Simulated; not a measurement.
# Sn on Ta(110), longbridge start, 2x2 cell: work function, bands and core levels

Wanted: core-level shifts and unfolded surface bands for Sn on Ta(110), longbridge start, 2x2 cell. Spin–orbit coupling is left out of the bands throughout.

Method: DFT, PBE, plane-wave PAW, default files, scalar-relativistic.

**1. The starting structure**

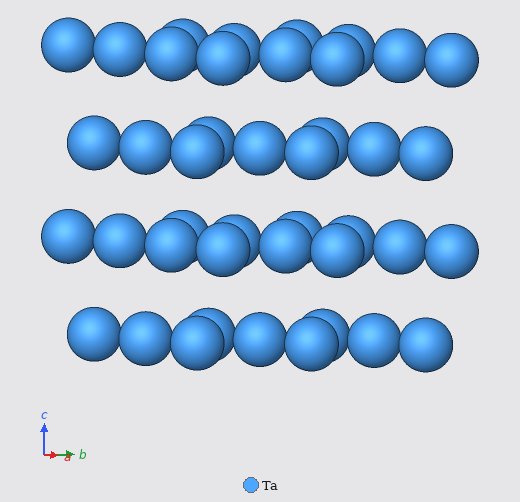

The starting structure, seen from the side, with the c axis up (tantalum blue). 3×2×1 cells are drawn. Some periodic images of atoms are drawn too.

The cell holds 4 atoms: 4 Ta. Cell: a = 3.310 Å, b = 2.867 Å, c = 22.022 Å, α = 90.0°, β = 90.0°, γ = 54.7°. It derives from Ta. Vacuum lies along c.

**2. The clean face**

The clean face is the reference for what the added atoms change.

input.yaml

```yaml
crystal:
  lattice:
    - [3.31, 0.0, 0.0]
    - [1.655, 2.3405234457, 0.0]
    - [0.0, 0.0, 22.0215703372]
  atoms:
    - { symbol: Ta, position: [0.0, 0.0, 0.659424833] }
    - { symbol: Ta, position: [0.5, 0.0, 0.553141611] }
    - { symbol: Ta, position: [0.0, 0.0, 0.446858389] }
    - { symbol: Ta, position: [0.5, 0.0, 0.340575167] }
kpoints:
  mp_grid: { grid: [16, 16, 1] }
scf:
  occupations: { method: fermi_dirac, width: 0.05 }
  n_extra_bands: 12
hamiltonian:
  xc: pbe
  pseudopotentials: { kind: paw }
output:
  forces: true
  write_potential: true
  volumetric_format: []
  dos:
    projected: true
    de: 0.05
    e_range: [-30, 12]
    method: { smearing: { sigma: 0.1, scheme: gaussian } }
efield:
  axis: 3
  dipole_correction: true
relax:
  f_tol: 0.03
  max_steps: 50
  constraints: [{ sites: [2, 3] }]
```

Started as:

```sh
$ dft run input.yaml --threads 8 --pin off --max-ram 20480MiB --backend cpu --events-out ev --progress --plain --runs-dir out
```

Numbers of over 12 decimals in the logs are rounded to 6 here.

The program printed:

```text
scf.n_extra_bands = 12 over 26 filled bands (N_el = 52.0): the run solves 38 bands
Engine: dft, aarch64-unknown-linux-gnu
Pseudopotentials: kind: paw
Pseudopotential: Ta, paw, valence charge 13, recommended cutoff 420 eV (normal), Ta.paw
Functional definition: PBE
  parameter kappa = 0.804
  parameter beta = 0.066725
  exchange = pbe_x(kappa = kappa, mu = beta*pi^2/3)
  correlation = pbe_c(beta = beta)
Crystal: 4 atoms, lattice volume = 170.604 Å³
Basis set: ecut = 420 eV, 3347 PW (Γ), exchange–correlation on 48×40×300 points (8 copies of the dense FFT grid, shifted against one another)
Bands: 38, of which v1, the nominal top of the filled ones, is band 26 counted from 1 (25 counted from 0)
Symmetry: 4 space group operations
k-points: 73 of 256
Non-local potential: Ta, projectors of the file, l = 0: 3, l = 1: 2, l = 2: 2, l = 3: 1
PAW form: soft (Blöchl's): semilocal exchange-correlation on the pseudo side does not see the compensation charge
PAW one-centre angular grid: Ta, 590 points (default); XC on 64 Gauss nodes
Initial density: superposition of atomic densities (neutral atoms: chi_scale 0, normalization atom), corrected by the library's trained network
Initial wavefunctions: pseudopotential atomic-orbital guess
Functional: x = pbe(κ = 0.804, μ = 0.219515), c = pbe(β = 0.066725)
SCF iter   1: F=—  HF=-39726.741260 eV  |F-HF|=—  |Δ(HF+E_count)|=         —  Δρ=5.89e-3  dr2=1.22e0  ethr=1.77e-3  p=0.000 e·Å  D=1.55e-13 V/Å  ΔV_dip=-0.00 eV  dr2_dipole=2.81e-6  V_vac-E_F(+/−)=5.02/5.02 eV  ⟨swp⟩=6.7  Hψ=12199  notcnv=0  defer=47
efield: sawtooth ramp at fractional position 0.9500 (placed from the atoms, in the widest stretch of the axis that holds none; the zero of the levels goes with the place), width 0.1000; the density the first Hamiltonian is built on has a dipole p = 0.000 e·Å; the dipole correction subtracts the counter field D = 1.55e-13 V/Å, which shifts the + side's vacuum level by -0.00 eV against the − side's; the planar-averaged density in the ramp window peaks in size at 4.4e-5 e/Å³
preconditioner: auto → LDOS  [metal: Δε(μ)=0.021 eV  Ē_g=5.208 eV  σ=0.050 eV  W_gap=0.10  n_scr=14 (ndim 8)  ℏωp=12.7 eV  f_vac=0.489  D(μ)=5.66/eV (n_scr^D=36)  β→1.0]
SCF iter   2: F=—  HF=-39726.702351 eV  |F-HF|=—  |Δ(HF+E_count)|=   3.89e-2  Δρ=1.70e-3  dr2=9.06e-3  ethr=1.77e-3  p=0.000 e·Å  D=5.84e-6 V/Å  ΔV_dip=-0.00 eV  dr2_dipole=1.32e-6  V_vac-E_F(+/−)=4.85/4.85 eV  ⟨swp⟩=1.0  Hψ=3362  notcnv=0  defer=119
SCF iter   3: F=—  HF=-39726.702121 eV  |F-HF|=—  |Δ(HF+E_count)|=   2.30e-4  Δρ=5.26e-4  dr2=2.55e-3  ethr=1.74e-5  p=-0.000 e·Å  D=-3.84e-7 V/Å  ΔV_dip=0.00 eV  dr2_dipole=7.77e-8  V_vac-E_F(+/−)=4.87/4.87 eV  ⟨swp⟩=2.9  Hψ=5469  notcnv=0  defer=279
SCF iter   4: F=—  HF=-39726.702024 eV  |F-HF|=—  |Δ(HF+E_count)|=   9.71e-5  Δρ=1.36e-4  dr2=1.07e-4  ethr=4.90e-6  p=0.000 e·Å  D=2.06e-6 V/Å  ΔV_dip=-0.00 eV  dr2_dipole=4.62e-12  V_vac-E_F(+/−)=4.86/4.86 eV  ⟨swp⟩=2.4  Hψ=3582  notcnv=0  defer=279
iter 5 did not close the SCF: its close was put off for the readings that it lacked (scf_convergence_deferred on its scf_iter line)
SCF iter   5: F=-39726.702034 eV  HF=-39726.702033 eV  |F-HF|=8.39e-7  |Δ(HF+E_count)|=   8.87e-6  Δρ=3.38e-5  dr2=3.20e-6  ethr=2.06e-7  p=0.000 e·Å  D=1.15e-6 V/Å  ΔV_dip=-0.00 eV  dr2_dipole=4.31e-11  V_vac-E_F(+/−)=4.85/4.85 eV  ⟨swp⟩=2.2  Hψ=3361  notcnv=0  defer=279
SCF iter   6: F=-39726.702035 eV  HF=-39726.702035 eV  |F-HF|=1.40e-7  |Δ(HF+E_count)|=   2.24e-6  Δρ=1.28e-5  dr2=6.57e-7  ethr=6.16e-9  p=0.000 e·Å  D=6.26e-7 V/Å  ΔV_dip=-0.00 eV  dr2_dipole=1.75e-11  V_vac-E_F(+/−)=4.85/4.85 eV  ⟨swp⟩=15.2  Hψ=24250  notcnv=0
SCF 1 converged in 6 iterations: F = -39726.702035 eV  dr2 = 6.57e-7
  greatest PAW one-centre occupation: 0.999 electrons in one spin orbital (limit 2), on the Ta atom at site 3 (counted from 0), in its partial waves of l = 0
relax step   1: F+E_penalty+E_count = -39726.70203505 eV  Δ(F+E_penalty+E_count) = +0.000e0 eV  max|allowed force component| = 4.476e-1 eV/Å  Δτ_max = 0.0000 Å  (6 SCF iters, dr2 threshold 2.25e-5 eV, accepted)
Initial density: handed on by an earlier stage of this run
Initial wavefunctions: those handed on with the density
iter 1 solved again at ethr=2.35e-3 eV; its pass at ethr=3.10e-3 eV (dr2=1.22e0 eV) is discarded
SCF iter   1: F=—  HF=-39726.781907 eV  |F-HF|=—  |Δ(HF+E_count)|=         —  Δρ=1.08e-2  dr2=1.17e0  ethr=2.35e-3  p=0.000 e·Å  D=4.40e-7 V/Å  ΔV_dip=-0.00 eV  dr2_dipole=4.43e-3  V_vac-E_F(+/−)=4.89/4.89 eV  ⟨swp⟩=1.0  Hψ=10552  notcnv=0  defer=236
efield: sawtooth ramp at fractional position 0.9500 (handed on by an earlier solve), width 0.1000; the density the first Hamiltonian is built on has a dipole p = 0.000 e·Å; the dipole correction subtracts the counter field D = 4.40e-7 V/Å, which shifts the + side's vacuum level by -0.00 eV against the − side's; the planar-averaged density in the ramp window peaks in size at 1.8e-5 e/Å³
preconditioner: auto → LDOS  [metal: Δε(μ)=0.003 eV  Ē_g=5.351 eV  σ=0.050 eV  W_gap=0.02  n_scr=14 (ndim 8)  ℏωp=12.7 eV  f_vac=0.497  D(μ)=5.15/eV (n_scr^D=20)  β→1.0]
SCF iter   2: F=—  HF=-39726.719536 eV  |F-HF|=—  |Δ(HF+E_count)|=   6.24e-2  Δρ=6.41e-3  dr2=3.17e-1  ethr=2.25e-3  p=0.015 e·Å  D=1.55e-2 V/Å  ΔV_dip=-0.34 eV  dr2_dipole=1.94e-3  V_vac-E_F(+/−)=4.50/4.84 eV  ⟨swp⟩=2.9  Hψ=4149  notcnv=0  defer=236
SCF iter   3: F=—  HF=-39726.683835 eV  |F-HF|=—  |Δ(HF+E_count)|=   3.57e-2  Δρ=1.89e-3  dr2=2.57e-2  ethr=6.10e-4  p=0.007 e·Å  D=6.93e-3 V/Å  ΔV_dip=-0.15 eV  dr2_dipole=1.18e-3  V_vac-E_F(+/−)=4.71/4.86 eV  ⟨swp⟩=3.2  Hψ=5026  notcnv=0  defer=265
SCF iter   4: F=—  HF=-39726.680059 eV  |F-HF|=—  |Δ(HF+E_count)|=   3.78e-3  Δρ=4.25e-4  dr2=6.83e-4  ethr=4.94e-5  p=0.007 e·Å  D=7.51e-3 V/Å  ΔV_dip=-0.17 eV  dr2_dipole=3.01e-5  V_vac-E_F(+/−)=4.70/4.86 eV  ⟨swp⟩=2.7  Hψ=4707  notcnv=0  defer=268
SCF iter   5: F=—  HF=-39726.680083 eV  |F-HF|=—  |Δ(HF+E_count)|=   2.44e-5  Δρ=1.24e-4  dr2=8.34e-5  ethr=1.31e-6  p=0.007 e·Å  D=7.48e-3 V/Å  ΔV_dip=-0.16 eV  dr2_dipole=1.08e-5  V_vac-E_F(+/−)=4.70/4.86 eV  ⟨swp⟩=2.2  Hψ=3340  notcnv=0  defer=268
SCF iter   6: F=—  HF=-39726.680099 eV  |F-HF|=—  |Δ(HF+E_count)|=   1.58e-5  Δρ=3.85e-5  dr2=1.88e-5  ethr=2.41e-8  p=0.007 e·Å  D=7.30e-3 V/Å  ΔV_dip=-0.16 eV  dr2_dipole=6.77e-6  V_vac-E_F(+/−)=4.70/4.86 eV  ⟨swp⟩=19.3  Hψ=25526  notcnv=0
SCF iter   7: F=-39726.680101 eV  HF=-39726.680102 eV  |F-HF|=9.11e-7  |Δ(HF+E_count)|=   2.76e-6  Δρ=1.30e-5  dr2=1.50e-6  ethr=2.41e-8  p=0.007 e·Å  D=7.23e-3 V/Å  ΔV_dip=-0.16 eV  dr2_dipole=4.41e-8  V_vac-E_F(+/−)=4.70/4.86 eV  ⟨swp⟩=12.6  Hψ=20716  notcnv=0
SCF 2 converged in 7 iterations: F = -39726.680101 eV  dr2 = 1.50e-6
  greatest PAW one-centre occupation: 1.000 electrons in one spin orbital (limit 2), on the Ta atom at site 0 (counted from 0), in its partial waves of l = 0
relax step   2: F+E_penalty+E_count = -39726.68010082 eV  Δ(F+E_penalty+E_count) = +2.193e-2 eV  max|allowed force component| = 8.236e-1 eV/Å  Δτ_max = 0.1931 Å  (7 SCF iters, dr2 threshold 1.25e-5 eV, rejected (line search))
iter 1 solved again at ethr=7.51e-4 eV; its pass at ethr=3.10e-3 eV (dr2=3.90e-1 eV) is discarded
SCF iter   1: F=—  HF=-39726.755646 eV  |F-HF|=—  |Δ(HF+E_count)|=         —  Δρ=5.79e-3  dr2=3.75e-1  ethr=7.51e-4  p=0.007 e·Å  D=7.23e-3 V/Å  ΔV_dip=-0.16 eV  dr2_dipole=4.91e-4  V_vac-E_F(+/−)=4.68/4.84 eV  ⟨swp⟩=1.2  Hψ=9241  notcnv=0  defer=265
efield: sawtooth ramp at fractional position 0.9500 (handed on by an earlier solve), width 0.1000; the density the first Hamiltonian is built on has a dipole p = 0.007 e·Å; the dipole correction subtracts the counter field D = 7.23e-3 V/Å, which shifts the + side's vacuum level by -0.16 eV against the − side's; the planar-averaged density in the ramp window peaks in size at 9.4e-6 e/Å³
preconditioner: auto → LDOS  [metal: Δε(μ)=0.025 eV  Ē_g=5.245 eV  σ=0.050 eV  W_gap=0.12  n_scr=14 (ndim 8)  ℏωp=12.7 eV  f_vac=0.493  D(μ)=5.25/eV (n_scr^D=28)  β→1.0]
SCF iter   2: F=—  HF=-39726.734565 eV  |F-HF|=—  |Δ(HF+E_count)|=   2.11e-2  Δρ=3.31e-3  dr2=7.10e-2  ethr=7.21e-4  p=-0.003 e·Å  D=-2.66e-3 V/Å  ΔV_dip=0.06 eV  dr2_dipole=9.61e-3  V_vac-E_F(+/−)=4.92/4.86 eV  ⟨swp⟩=2.8  Hψ=3966  notcnv=0  defer=266
SCF iter   3: F=—  HF=-39726.725568 eV  |F-HF|=—  |Δ(HF+E_count)|=   9.00e-3  Δρ=1.04e-3  dr2=8.95e-3  ethr=1.37e-4  p=0.003 e·Å  D=3.09e-3 V/Å  ΔV_dip=-0.07 eV  dr2_dipole=6.76e-4  V_vac-E_F(+/−)=4.79/4.86 eV  ⟨swp⟩=2.5  Hψ=4672  notcnv=0  defer=270
SCF iter   4: F=—  HF=-39726.724443 eV  |F-HF|=—  |Δ(HF+E_count)|=   1.12e-3  Δρ=2.44e-4  dr2=4.43e-4  ethr=1.72e-5  p=0.003 e·Å  D=2.69e-3 V/Å  ΔV_dip=-0.06 eV  dr2_dipole=9.94e-5  V_vac-E_F(+/−)=4.80/4.86 eV  ⟨swp⟩=2.1  Hψ=3340  notcnv=0  defer=270
SCF iter   5: F=—  HF=-39726.724440 eV  |F-HF|=—  |Δ(HF+E_count)|=   2.94e-6  Δρ=8.28e-5  dr2=4.48e-5  ethr=8.52e-7  p=0.003 e·Å  D=2.77e-3 V/Å  ΔV_dip=-0.06 eV  dr2_dipole=2.73e-6  V_vac-E_F(+/−)=4.80/4.86 eV  ⟨swp⟩=2.0  Hψ=3333  notcnv=0  defer=270
SCF iter   6: F=—  HF=-39726.724334 eV  |F-HF|=—  |Δ(HF+E_count)|=   1.07e-4  Δρ=1.98e-5  dr2=1.98e-6  ethr=8.62e-8  p=0.003 e·Å  D=2.92e-3 V/Å  ΔV_dip=-0.06 eV  dr2_dipole=5.16e-7  V_vac-E_F(+/−)=4.80/4.86 eV  ⟨swp⟩=2.0  Hψ=3535  notcnv=0  defer=270
SCF iter   7: F=—  HF=-39726.724334 eV  |F-HF|=—  |Δ(HF+E_count)|=   3.79e-7  Δρ=5.95e-6  dr2=1.71e-7  ethr=3.81e-9  p=0.003 e·Å  D=2.96e-3 V/Å  ΔV_dip=-0.07 eV  dr2_dipole=7.07e-9  V_vac-E_F(+/−)=4.80/4.86 eV  ⟨swp⟩=2.5  Hψ=4384  notcnv=0  defer=270
SCF iter   8: F=-39726.724334 eV  HF=-39726.724334 eV  |F-HF|=2.26e-9  |Δ(HF+E_count)|=   8.52e-8  Δρ=1.67e-6  dr2=1.80e-8  ethr=1.92e-10  p=0.003 e·Å  D=3.00e-3 V/Å  ΔV_dip=-0.07 eV  dr2_dipole=1.92e-11  V_vac-E_F(+/−)=4.79/4.86 eV  ⟨swp⟩=16.5  Hψ=21439  notcnv=0
SCF 3 converged in 8 iterations: F = -39726.724334 eV  dr2 = 1.80e-8
relax step   3: F+E_penalty+E_count = -39726.72433416 eV  Δ(F+E_penalty+E_count) = -2.230e-2 eV  max|allowed force component| = 2.027e-2 eV/Å  Δτ_max = 0.0955 Å  (8 SCF iters, accepted)
NSCF: frozen V_eff on 73 k-points
the band table was solved once a step of the walk had ended and its energy, with any forces and stress, was formed, with the checks that follow a solve (13878 applications of the Hamiltonian). They found nothing against the state; the energy, forces and stress were not computed again (output.eigenvalues in the input reference)
WARN: The output density's exchange-correlation potential varies sharply where the density is thin. Do not read a vacuum level from v_tot or v_xc, or from such a field of the output density. On a cell that repeats whose density bears no net charge and no dipole along the vacuum's axis use v_es (v_loc + v_h of the components); under efield.dipole_correction with no amplitude use v_es + v_field, which holds any externa [...]
SCF converged after 8 iterations
Free energy (F): -39726.724334 eV
Harris-Foulkes:  -39726.724334 eV  (|F-HF|=2.26e-9)
Internal energy: -39726.681452 eV  (E = F + TS)
E sigma→0 (E₀):  -39726.702893 eV
Entropy (-TS):   -0.042882 eV (-10.721 meV/atom)
Fermi energy:    5.290179 eV
Dipole field:    D = 0.002992 V/Å  (p = 0.002821 e·Å, saw-weighted, corrected)
Work function:   Φ+ = 4.7948 eV   Φ− = 4.8607 eV
Levels:          The Fermi level and band energies are counted from a zero that moves with the ramp; work functions are not
--- Per-component energies (eV) ---
  E_band       = -1113.534407
  E_kinetic    = 1457.861146
  E_local      = -42247.429458  (includes V_loc(G=0)·N_el)
  E_nonlocal   = 59.619798
  E_hartree    = 20439.310104
  E_xc         = -870.177074
  E_vxc        = -811.295176  (∫ρ·V_xc dr)
  E_paw        = -33585.911834  (= ΣΔE_a)
  E_vpaw       = -450.894263  (= ΣTr[D̂ρ^β])
  E_aug_tail   = 0.000572  (compensation charges beyond the density's cutoff)
  E_efield     = 0.000004  (sawtooth field / dipole correction)
  E_vefield    = 0.003661  (∫n·V_field dr)
  E_ewald      = 15020.045289
  E_smearing   = -0.042882  (= −TS)
  E_closure    = -0.000000  (closes the sum)
  Σ components = -39726.724334   (vs F -39726.724334, Δ=0.00e0)
--- Forces (eV/Å), atoms counted from 1 ---
  atom   1  Ta     0.00000000     0.00000000     0.02027361
  atom   2  Ta     0.00000000    -0.00000000    -0.01148236
  atom   3  Ta     0.00000000    -0.00000000    -0.46748641
  atom   4  Ta     0.00000000     0.00000000     0.45872240
  max |Σ_I F_I| component: 2.72e-5 eV/Å
--- Band table (eV; the first three rows and the last of 73) ---
  k-point 0: bands = [... 22 lower, 4.7882, 5.0032, 5.1144, 5.6802, 5.7221, 5.8677, 6.3114, 6.5660, ... 8 higher]
  k-point 1: bands = [... 22 lower, 4.7965, 5.1463, 5.1564, 5.6066, 5.8198, 5.8825, 6.2195, 6.2712, ... 8 higher]
  k-point 2: bands = [... 22 lower, 4.8581, 5.0399, 5.3916, 5.5289, 5.6027, 5.9124, 6.0532, 6.3325, ... 8 higher]
  k-point 72: bands = [... 22 lower, 4.0229, 4.4821, 4.5083, 4.6812, 5.4757, 5.5239, 5.7528, 7.5447, ... 8 higher]
--- Relaxed structure (3 steps of the walk, 2 accepted, 0 SCFs on fresh bases) ---
  F+E_penalty+E_count = -39726.72433416 eV   max|allowed force component| = 2.027e-2 eV/Å
  atoms:
    - { symbol: Ta, position: [1.1327939263037933e-18, -2.2655878526075866e-18, 0.655087] }
    - { symbol: Ta, position: [0.5, 0, 0.553215] }
    - { symbol: Ta, position: [0.0, 0.0, 0.446858389] }
    - { symbol: Ta, position: [0.5, 0.0, 0.340575167] }
```

It took 18 s on 8 threads of Arm Neoverse V1, shared host; peak memory 0.86 GiB; 2.3 min of CPU time.

Relaxation path:

| step | energy less that of the first step (eV) | largest force component (eV/Å) |
| --- | --- | --- |
| 1 | 0.0000 | 0.4476 |
| 2 | 0.0219 | 0.8236 |
| 3 | -0.0223 | 0.0203 |

Relaxation step 2 was tried and not accepted.

Forces are held to the 4 operations that the run works with; a distortion that breaks them can't arise in this run.

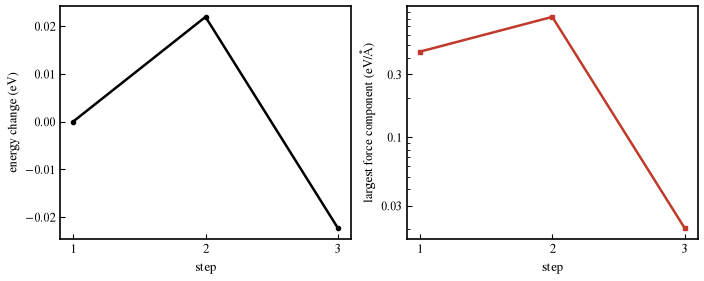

Energy and largest force along the relaxation.

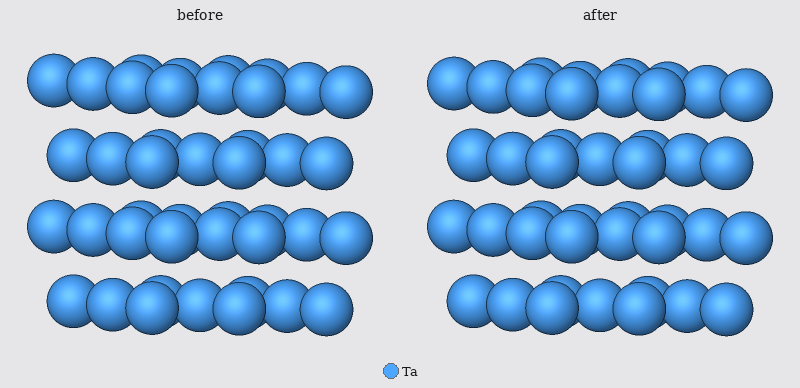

The structure before and after the relaxation, drawn at the same scale.

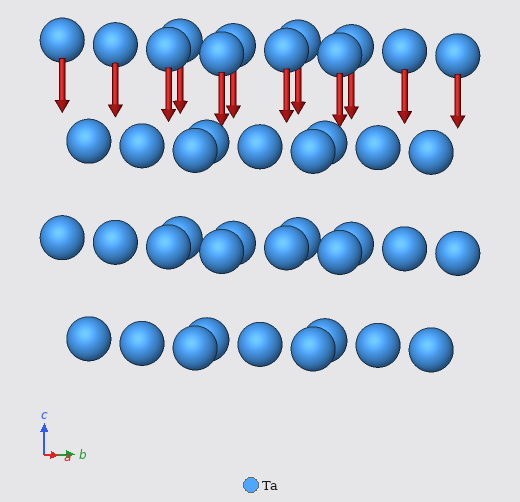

Displacements in the relaxation, exaggerated; the longest in the cell stands for 0.10 Å. 3×2×1 cells are drawn. Some periodic images of atoms are drawn too.

The atoms that moved most (Å):

| atom | dx | dy | dz | length |
| --- | --- | --- | --- | --- |
| Ta1 | 0.000 | 0.000 | -0.096 | 0.096 |

This step gave:

```yaml
free_energy: -39726.7243 eV
energy_at_zero_smearing: -39726.7029 eV
smearing_term_ts: 0.04288 eV
fermi_energy: 5.290 eV
symmetry_operations: 4
zero_of_energy: Fermi level
share_of_occupied_states_in_no_projected_shell: 0.018 of the occupied states in the window
dos_at_the_fermi_level: 5.109 states/eV/cell
work_function_upper_face: 4.795 eV
work_function_lower_face: 4.861 eV
```

The planar mean, electrostatic potential oscillates, so the rows of the table below give means over windows of 2 Å about each position, cut where the curve ends. Its maxima inside the range that stand out by 2 % of the span (Å: eV): 8.7: -1.26, 11.0: -1.24, 13.4: -2.26. Its minima: 7.5: -19.7, 9.8: -19.5, 12.2: -19.5, 14.4: -19.6.

From the Fermi level. Planar mean, electrostatic potential against z; means over each step:

| z (Å) | planar mean, electrostatic potential (eV) |
| --- | --- |
| 0 | 4.84 |
| 2 | 4.86 |
| 4 | 4.81 |
| 6 | 0.518 |
| 8 | -10.5 |
| 10 | -11.2 |
| 12 | -11.2 |
| 14 | -11.1 |
| 16 | 1.07 |
| 18 | 4.76 |
| 20 | 4.79 |

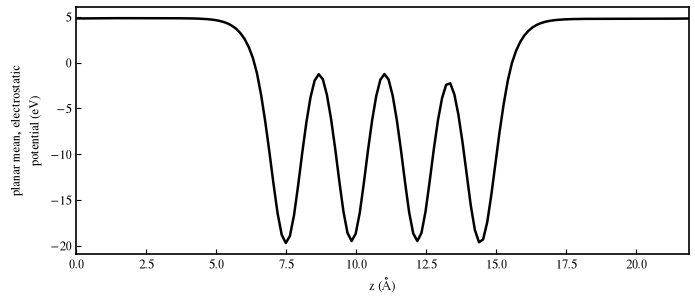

Planar mean, electrostatic potential against z.

Recipe: projected DOS times atomic cross section and asymmetry factor (unpolarised light, 90° from the beam), occupied states only, Fermi edge at 77 K, a Lorentzian width of 0.1 eV growing by 0.08 eV per eV of binding energy, and a resolution of 0.3 eV. Each atom is damped by exp[−depth/(λ cos θ)], θ = 0° from the normal, λ from the universal curve. The files freeze Ta 4f, so the spectra stop above those lines. Curves are cut 10 eV under the photon energy, above any shell that the free atom's threshold puts out of reach, or at the lower edge of the window: 9.2 eV at 21.2 eV, 9.2 eV at 150 eV, 9.2 eV at 1486.7 eV and 9.2 eV at 5414.7 eV. Matrix elements of the solid and inelastic losses aren't modelled, nor non-dipole terms, which matter above 3 keV.

How the area divides among the shells (%):

| shell | 21.2 eV | 150 eV | 1486.7 eV | 5414.7 eV |
| --- | --- | --- | --- | --- |
| Ta 6s | 0.1 | 12.3 | 4.3 | 10.2 |
| Ta 5d | 99.7 | 87.2 | 95.4 | 89.2 |

At the Fermi level the DOS is 5.11 states/eV a cell, and on the broadened curves Ta 5d holds 84 % of the total there.

[end of part 1 of 4]

[Logs are printed without paths, hosts, clocks, repeated set-up lines and the standing remarks that a program may print on its own settings, such as how far it seeks lower states.]

[Hosts, paths, dates, database ids (printed as entryN), source tags and the programs' standing remarks are cut or masked in the printed files.]

[Maps of the electrostatic potential energy from the program leave out the sawtooth potential of an applied field or a dipole correction, so their vacuum need not be flat; work functions include it.]
